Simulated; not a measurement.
## Run report: Ba8Li8F24O (charge +1), single-point calculation (part 1 of 2)

System: Ba8Li8F24O (defect cell, 41 atoms in the cell, total charge +1).
Method: DFT, HSE06, PAW, plane waves (unnamed code).

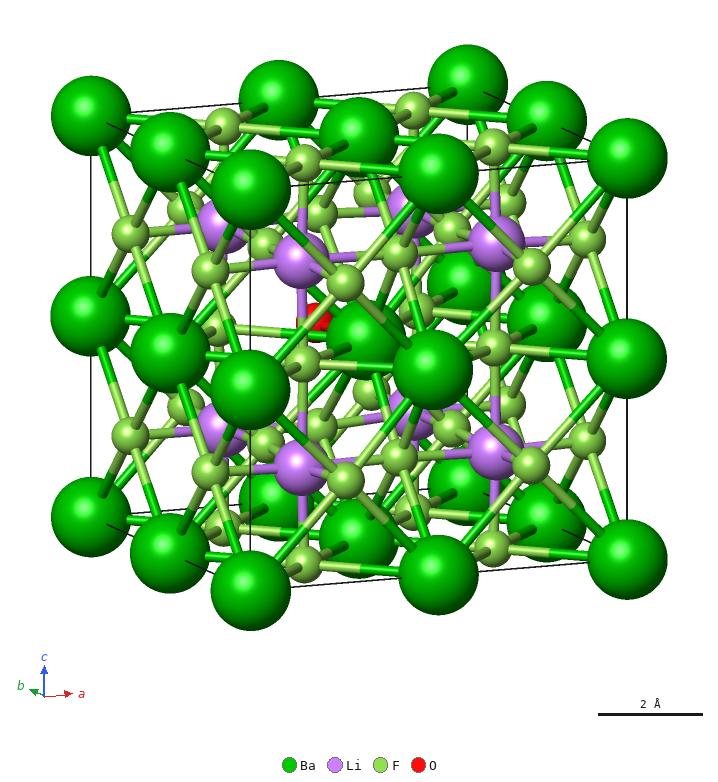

Figure 1. The structure as given in the input (ball-and-stick view of the cell of the calculation, seen slightly off an axis).

## The input
```yaml
crystal:
  lattice:
    - [7.917162, 0.000000, 0.000000]
    - [0.000000, 7.917162, 0.000000]
    - [0.000000, 0.000000, 7.917162]
  atoms:
    - { symbol: Ba, position: [0.999919, 0.996553, 0.000190] }
    - { symbol: Ba, position: [0.999676, 0.000640, 0.500176] }
    - { symbol: Ba, position: [0.000166, 0.502709, 0.000438] }
    - { symbol: Ba, position: [0.999247, 0.498673, 0.500356] }
    - { symbol: Ba, position: [0.499920, 0.000610, 0.999782] }
    - { symbol: Ba, position: [0.502726, 0.042754, 0.503264], spin: 0.143 }
    - { symbol: Ba, position: [0.500059, 0.498733, 0.999257] }
    - { symbol: Ba, position: [0.501204, 0.456672, 0.501580], spin: 0.143 }
    - { symbol: Li, position: [0.242229, 0.249524, 0.242464] }
    - { symbol: Li, position: [0.240827, 0.249628, 0.758547] }
    - { symbol: Li, position: [0.246180, 0.749424, 0.246539] }
    - { symbol: Li, position: [0.248239, 0.749754, 0.752998] }
    - { symbol: Li, position: [0.758148, 0.249656, 0.241213] }
    - { symbol: Li, position: [0.760216, 0.249843, 0.760395] }
    - { symbol: Li, position: [0.752796, 0.749682, 0.248380] }
    - { symbol: Li, position: [0.751774, 0.749940, 0.752052] }
    - { symbol: F, position: [0.249330, 0.249259, 0.000353] }
    - { symbol: F, position: [0.246491, 0.249306, 0.500709] }
    - { symbol: F, position: [0.247511, 0.749754, 0.999733] }
    - { symbol: F, position: [0.231453, 0.749334, 0.499374], spin: 0.143 }
    - { symbol: F, position: [0.751170, 0.250205, 0.000741] }
    - { symbol: F, position: [0.755089, 0.249830, 0.501088] }
    - { symbol: F, position: [0.751225, 0.749461, 0.000086] }
    - { symbol: F, position: [0.762316, 0.750128, 0.500288], spin: 0.143 }
    - { symbol: F, position: [0.000095, 0.249288, 0.249496] }
    - { symbol: F, position: [0.000418, 0.250183, 0.751537] }
    - { symbol: F, position: [0.999501, 0.749743, 0.247811] }
    - { symbol: F, position: [0.999877, 0.749500, 0.751291] }
    - { symbol: F, position: [0.500352, 0.249337, 0.246953] }
    - { symbol: F, position: [0.500827, 0.249817, 0.755427] }
    - { symbol: F, position: [0.499242, 0.749322, 0.231298], spin: 0.143 }
    - { symbol: F, position: [0.500102, 0.750141, 0.762170], spin: 0.143 }
    - { symbol: F, position: [0.253854, 0.000530, 0.254121] }
    - { symbol: F, position: [0.253245, 0.000861, 0.746504] }
    - { symbol: F, position: [0.253321, 0.498673, 0.253606] }
    - { symbol: F, position: [0.253599, 0.498465, 0.746661] }
    - { symbol: F, position: [0.746172, 0.000814, 0.253653] }
    - { symbol: F, position: [0.748445, 0.001742, 0.748603] }
    - { symbol: F, position: [0.746401, 0.498506, 0.253983] }
    - { symbol: F, position: [0.747675, 0.497804, 0.747836] }
    - { symbol: O, position: [0.492082, 0.749805, 0.491251], spin: 0.143 }
  symmetry: { detect: false }
kpoints:
  mp_grid: { grid: [1, 1, 1], shift: [0.25, 0.25, 0.25] }
hamiltonian:
  xc: hse06
total_charge: 1
magnetization:
  spin_polarized: true
scf:
  occupations: { method: fermi_dirac, width: 0.01 }
output:
  forces: true
  eigenvalues: true
  populations: true
  charged_corrections: { epsilon: 12 }
  eigenstates: { kpoints: [[0.25, 0.25, 0.25]], e_range: [-6.0, 6.0], localisation: true }
```

Hardware: 8 threads of Arm Neoverse-N1, 14 GiB of memory available, shared host.

Command:
```bash
dft run in.yaml --threads 8 --pin off --max-ram 13300MiB --runs-dir r --events-out ev --progress --plain
```

## Log
```
Pseudopotentials: kind: paw
Functional definition: HSE06
  parameter a = 0.25
  parameter omega = 0.11/bohr
  exchange = pbe_x - a*pbe_x_sr(omega) + a*exact_x_sr(omega)
  correlation = pbe_c
Crystal: 41 atoms, lattice volume = 496.259 Å³
Basis set: ecut = 420 eV, 9771 PW (Γ), exchange–correlation on 108×108×108 points (8 copies of the dense FFT grid, shifted against one another)
Bands: 181, of which v1, the nominal top of the filled ones, is band 139 counted from 1 (138 counted from 0)
Symmetry: 1 space group operations
k-points: 1
Non-local potential: Ba, projectors of the file, l = 0: 3, l = 1: 2, l = 2: 2, l = 3: 2
Non-local potential: Li, projectors of the file, l = 0: 3, l = 1: 2, l = 2: 1
Non-local potential: F, projectors of the file, l = 0: 2, l = 1: 2, l = 2: 1
Non-local potential: O, projectors of the file, l = 0: 2, l = 1: 2, l = 2: 1
PAW form: soft (Blöchl's): semilocal exchange-correlation on the pseudo side does not see the compensation charge
PAW frozen core: Ba, regenerated for the run's functional, and the local potential with it (the file was generated under x = pbe(κ = 0.804, μ = 0.2195149727645171), c = pbe(β = 0.06672455060314922))
PAW frozen core: F, regenerated for the run's functional, and the local potential with it (the file was generated under x = pbe(κ = 0.804, μ = 0.2195149727645171), c = pbe(β = 0.06672455060314922))
PAW frozen core: O, regenerated for the run's functional, and the local potential with it (the file was generated under x = pbe(κ = 0.804, μ = 0.2195149727645171), c = pbe(β = 0.06672455060314922))
PAW one-centre angular grid: Ba, 194 points (default); XC on 64 Gauss nodes
PAW one-centre angular grid: Li, 110 points (default); XC on 96 Gauss nodes
PAW one-centre angular grid: F, 110 points (default); XC on 64 Gauss nodes
PAW one-centre angular grid: O, 110 points (default); XC on 96 Gauss nodes
Initial density: superposition of atomic densities (chi_scale 0.1, normalization cell, long waves kept (reshape's long-wave potential 0.14 eV rms))
Starting moments: Σ|m| = 1.001 μB on 7 of 41 sites
Initial wavefunctions: pseudopotential atomic-orbital guess
Functional: x = pbe(κ = 0.804, μ = 0.2195149727645171), c = pbe(β = 0.06672455060314922), warm-up for x = pbe(κ = 0.804, μ = 0.2195149727645171) + 0.25 (exact − pbe) at short range (hse, ω = 0.20786987370883472 Å⁻¹), c = pbe(β = 0.06672455060314922); HSE06 as pw.x's `hse` composes it (authors' and Libxc's form: `xc: wpbeh`)
iter 1 solved again at ethr=2.63e-2 eV; its pass at ethr=1.00e-1 eV (dr2=7.30e1 eV) is discarded
SCF iter   1: F=—  HF=-69294.877375 eV  |F-HF|=—  |Δ(HF+E_count)|=         —  Δρ=6.16e-2 (↑5.97e-2 ↓6.16e-2)  dr2=7.39e1  dr2_m=2.94e-1  M=1.000 μB ∫|m|=1.062 μB  β_m=0.30  ethr=2.63e-2  ⟨swp⟩=3.0  Hψ=2079  notcnv=0
preconditioner: auto → none  [insulator: Δε(μ)=0.064 eV  Ē_g=14.022 eV  σ=0.010 eV  W_gap=0.92  n_scr=122 (ndim 8)  ℏωp=26.1 eV  f_vac=0.000  D(μ)=7.44/eV (n_scr^D=32)]
SCF iter   2: F=—  HF=-69273.925883 eV  |F-HF|=—  |Δ(HF+E_count)|=    2.10e1  Δρ=2.64e-2 (↑2.02e-2 ↓2.64e-2)  dr2=8.39e0  dr2_m=4.12e-1  M=1.000 μB ∫|m|=1.058 μB  β_m=0.30  ethr=2.63e-2  ⟨swp⟩=8.0  Hψ=1128  notcnv=0
SCF iter   3: F=—  HF=-69273.259881 eV  |F-HF|=—  |Δ(HF+E_count)|=   6.66e-1  Δρ=2.28e-2 (↑2.28e-2 ↓1.77e-2)  dr2=7.67e0  dr2_m=2.39e-1  M=1.002 μB ∫|m|=1.263 μB  β_m=0.30  ethr=3.03e-3  ⟨swp⟩=7.5  Hψ=925  notcnv=0
SCF iter   4: F=—  HF=-69272.908949 eV  |F-HF|=—  |Δ(HF+E_count)|=   3.51e-1  Δρ=1.78e-2 (↑1.78e-2 ↓1.60e-2)  dr2=3.31e0  dr2_m=4.04e-1  M=1.000 μB ∫|m|=1.093 μB  β_m=0.30  ethr=2.77e-3  ⟨swp⟩=5.0  Hψ=766  notcnv=0  defer=3
SCF iter   5: F=—  HF=-69272.789497 eV  |F-HF|=—  |Δ(HF+E_count)|=   1.19e-1  Δρ=1.72e-2 (↑1.72e-2 ↓9.49e-3)  dr2=1.59e0  dr2_m=3.66e-1  M=1.000 μB ∫|m|=1.160 μB  β_m=0.30  ethr=1.20e-3  ⟨swp⟩=7.0  Hψ=855  notcnv=0
SCF iter   6: F=—  HF=-69272.723205 eV  |F-HF|=—  |Δ(HF+E_count)|=   6.63e-2  Δρ=7.26e-3 (↑7.26e-3 ↓5.32e-3)  dr2=1.79e-1  dr2_m=1.13e-1  M=1.049 μB ∫|m|=1.184 μB  β_m=0.30  ethr=5.72e-4  ⟨swp⟩=3.0  Hψ=745  notcnv=0
SCF iter   7: F=—  HF=-69272.772563 eV  |F-HF|=—  |Δ(HF+E_count)|=   4.94e-2  Δρ=5.18e-3 (↑5.18e-3 ↓4.28e-3)  dr2=5.41e-2  dr2_m=8.02e-2  M=1.213 μB ∫|m|=1.331 μB  β_m=0.30  ethr=6.46e-5  ⟨swp⟩=7.5  Hψ=1035  notcnv=0  defer=1
SCF iter   8: F=—  HF=-69272.793755 eV  |F-HF|=—  |Δ(HF+E_count)|=   2.12e-2  Δρ=3.48e-3 (↑3.48e-3 ↓2.73e-3)  dr2=3.49e-2  dr2_m=3.13e-2  M=1.047 μB ∫|m|=1.218 μB  β_m=0.30  ethr=1.95e-5  ⟨swp⟩=7.5  Hψ=984  notcnv=0
SCF iter   9: F=—  HF=-69272.807112 eV  |F-HF|=—  |Δ(HF+E_count)|=   1.34e-2  Δρ=2.62e-3 (↑2.62e-3 ↓2.36e-3)  dr2=5.19e-3  dr2_m=2.64e-2  M=1.131 μB ∫|m|=1.288 μB  β_m=0.30  ethr=1.26e-5  ⟨swp⟩=6.0  Hψ=932  notcnv=0  defer=11
SCF iter  10: F=—  HF=-69272.815065 eV  |F-HF|=—  |Δ(HF+E_count)|=   7.95e-3  Δρ=4.59e-3 (↑4.59e-3 ↓3.81e-3)  dr2=3.68e-2  dr2_m=6.58e-2  M=1.448 μB ∫|m|=1.560 μB  β_m=1.00  ethr=1.87e-6  ⟨swp⟩=7.0  Hψ=918  notcnv=0  defer=2
SCF iter  11: F=—  HF=-69272.891693 eV  |F-HF|=—  |Δ(HF+E_count)|=   7.66e-2  Δρ=1.77e-2 (↑1.77e-2 ↓1.45e-2)  dr2=1.06e0  dr2_m=7.27e-1  M=2.977 μB ∫|m|=3.005 μB  β_m=1.00  ethr=1.87e-6  ⟨swp⟩=5.5  Hψ=845  notcnv=0  defer=1
SCF iter  12: F=—  HF=-69273.149363 eV  |F-HF|=—  |Δ(HF+E_count)|=   2.58e-1  Δρ=1.41e-2 (↑1.19e-2 ↓1.41e-2)  dr2=1.54e0  dr2_m=1.47e-1  M=3.000 μB ∫|m|=3.071 μB  β_m=0.30  ethr=1.87e-6  ⟨swp⟩=6.5  Hψ=1232  notcnv=0
SCF iter  13: F=—  HF=-69273.254067 eV  |F-HF|=—  |Δ(HF+E_count)|=   1.05e-1  Δρ=1.34e-2 (↑1.20e-2 ↓1.34e-2)  dr2=1.56e0  dr2_m=1.05e-1  M=3.000 μB ∫|m|=3.078 μB  β_m=0.30  ethr=1.87e-6  ⟨swp⟩=6.0  Hψ=932  notcnv=0
Mixer restart at iter 13: flushing history
spin-set hold released at iteration 13 (site moments contracting): the magnetisation degrees of freedom join the quasi-Newton model from the next iteration; the mixer history was flushed
SCF iter  14: F=—  HF=-69273.083402 eV  |F-HF|=—  |Δ(HF+E_count)|=   1.71e-1  Δρ=1.30e-2 (↑8.14e-3 ↓1.30e-2)  dr2=1.63e0  dr2_m=1.43e-1  M=2.963 μB ∫|m|=3.062 μB  β_m=0.26  ethr=1.87e-6  ⟨swp⟩=8.0  Hψ=1784  notcnv=0  defer=72
SCF iter  15: F=—  HF=-69272.998589 eV  |F-HF|=—  |Δ(HF+E_count)|=   8.48e-2  Δρ=1.05e-2 (↑6.58e-3 ↓1.05e-2)  dr2=6.71e-1  dr2_m=7.93e-2  M=3.000 μB ∫|m|=3.092 μB  β_m=0.25  ethr=1.87e-6  ⟨swp⟩=8.5  Hψ=1472  notcnv=0  defer=4
SCF iter  16: F=—  HF=-69272.936110 eV  |F-HF|=—  |Δ(HF+E_count)|=   6.25e-2  Δρ=5.28e-3 (↑4.34e-3 ↓5.28e-3)  dr2=1.71e-1  dr2_m=2.31e-2  M=3.000 μB ∫|m|=3.099 μB  β_m=0.29  ethr=1.87e-6  ⟨swp⟩=8.5  Hψ=1379  notcnv=0
SCF iter  17: F=—  HF=-69272.916490 eV  |F-HF|=—  |Δ(HF+E_count)|=   1.96e-2  Δρ=1.59e-3 (↑1.20e-3 ↓1.59e-3)  dr2=8.19e-3  dr2_m=4.25e-3  M=2.998 μB ∫|m|=3.110 μB  β_m=0.32  ethr=1.87e-6  ⟨swp⟩=9.0  Hψ=1370  notcnv=0  defer=2
SCF iter  18: F=—  HF=-69272.918036 eV  |F-HF|=—  |Δ(HF+E_count)|=   1.55e-3  Δρ=6.61e-4 (↑4.79e-4 ↓6.61e-4)  dr2=7.80e-4  dr2_m=1.20e-3  M=2.998 μB ∫|m|=3.113 μB  β_m=0.43  ethr=1.87e-6  ⟨swp⟩=4.5  Hψ=767  notcnv=0  defer=2
SCF iter  19: F=—  HF=-69272.919043 eV  |F-HF|=—  |Δ(HF+E_count)|=   1.01e-3  Δρ=6.28e-4 (↑2.54e-4 ↓6.28e-4)  dr2=2.39e-3  dr2_m=5.15e-4  M=2.999 μB ∫|m|=3.119 μB  β_m=0.35  ethr=2.82e-7  ⟨swp⟩=4.5  Hψ=998  notcnv=0  defer=1
Initial density: handed on by an earlier stage of this run
Starting moments: Σ|m| = 1.001 μB on 7 of 41 sites; this step starts from the density that it was given
Initial wavefunctions: those handed on with the density
Functional: x = pbe(κ = 0.804, μ = 0.2195149727645171) + 0.25 (exact − pbe) at short range (hse, ω = 0.20786987370883472 Å⁻¹), c = pbe(β = 0.06672455060314922); HSE06 as pw.x's `hse` composes it (authors' and Libxc's form: `xc: wpbeh`)
Exchange kernel: α = 0.2500, screened, ω = 0.2079 Å⁻¹, Wigner–Seitz truncation, v(0) = 771.9244 eV·Å³, q-mesh 1×1×1, nearest image of the exchange supercell L = 7.92 Å, pair-density grid 40×40×40, without the augmentation charges, whose exchange is taken in its separable form (sized by the pseudopotential files, 54×54×54 at the most)
Frozen-core exchange: fock
preconditioner: auto → none  [insulator: Δε(μ)=2.198 eV  Ē_g=19.711 eV  σ=0.010 eV  W_gap=1.00  n_scr=122 (ndim 8)  ℏωp=26.9 eV  f_vac=0.000  D(μ)=0.00/eV (n_scr^D=0)]
hybrid outer 1: dexx = +2.650e-1 eV, tail = 3.24e-4 eV
```

The HSE06 single point behind this (41 atoms in its input) took 7.3 min of wall time on 8 threads of Arm Neoverse N1. The machine was shared with other jobs. The unnamed code was a development build.
